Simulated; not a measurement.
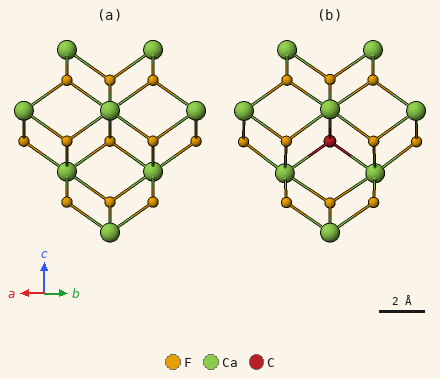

Left: perfect CaF2. Right: the same region with one point defect, after relaxing the atoms in a supercell of 96 sites. The picture is a ball-and-stick view of the atoms within 4.6 Å of one point, in a slice 5.0 Å thick across the line of sight, seen along [110].

All numbers below come from DFT, PBEsol, PAW, plane waves. (plane-wave cutoff 420 eV; k-point mesh 1 × 1 × 1; mesh shifted by (0.25, 0.25, 0.25); collinear spin) Fermi-Dirac smearing of 0.01 eV. The axes drawn are those of the host's conventional cell.

> Which defect is it?

A fluorine atom is replaced by carbon.

The charge state of the cell is 0.

> What does the relaxation do around it?

In the host the F atom has 4 Ca at 2.35 Å, 6 F at 2.71 Å; the C atom ends with 4 Ca at 2.46 Å, 6 F at 2.75 Å. Of the host's atoms, a calcium atom moves furthest from its site, by 0.12 Å. The cell's net moment is 3.00 μB.

The PBEsol relaxation behind this (96 atoms in its input) took 5.8 s on one NVIDIA GB200 GPU, with 8 threads of Arm Neoverse V2. The machine was shared with other jobs. The program was a development build.
